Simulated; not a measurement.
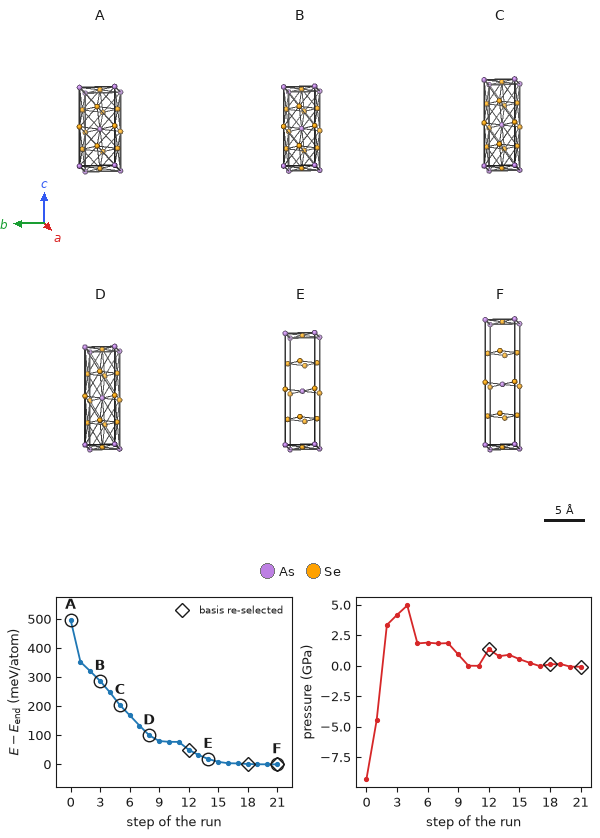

Frames of a relaxation of solid AsSe3 (built on the TiAl3 (D0_22)_139 type) (coarse preliminary run), marked on the history of the run. A ball-and-stick model of the conventional cell (2 times the calculation's cell), seen from a free direction. Lengths and directions refer to the drawn axes.

Case: TiAl3 (D0_22) type (I4/mmm, No. 139).

Level of theory: DFT PBE, scalar-relativistic, plane waves, PAW. (plane-wave cutoff 420 eV; k-point mesh 6 × 6 × 6; occupations gaussian; smearing width 0.1 eV; no spin polarisation; cell and atoms relaxed; force threshold 0.04 eV/Å; at most 70 steps)

### What happens along the run?

The energy falls by 497 meV per atom in 18 accepted moves (21 points after the start). All forces vanish by symmetry, so only the cell relaxes. The pressure goes from −9.26 to −0.07 GPa. At 3 points the geometry stayed and the basis and grid were re-selected for the new cell (energy shift of 26.9 meV per atom at most each time). No atom moves by more than 0.005 Å relative to the cell. The volume changes by +11.4 %, with a = b 4.468 → 3.738 Å (−16.3 %), c 9.980 → 15.887 Å (+59.2 %). Among the contacts that change: As–Se 3.349 → 4.389 Å, Se–Se 3.349 → 4.389 Å, Se–Se 3.159 → 2.643 Å, As–Se 3.159 → 2.643 Å. The space group stays I4/mmm (No. 139). From step 0 to 3: volume −21.6 %, energy −210 meV per atom. From step 3 to 5: volume +5.4 %, energy −82.7 meV per atom. From step 5 to 8: volume +6.8 %, energy −104 meV per atom. From step 8 to 14: volume +12.4 %, energy −81.3 meV per atom. From step 14 to 21: volume +12.3 %, energy −18.4 meV per atom.

Timing: the PBE cell relaxation behind this (4 atoms in its input) took 5.2 min on one thread of AMD EPYC 7R43 (Zen 3), with a peak memory of 0.61 GiB. The command was `dft run input.yaml --threads 1 --pin off --max-ram 2560MiB --backend cpu --events-out ev --progress --plain --runs-dir out`. The host was shared, so the time is rough. The program was a development build.
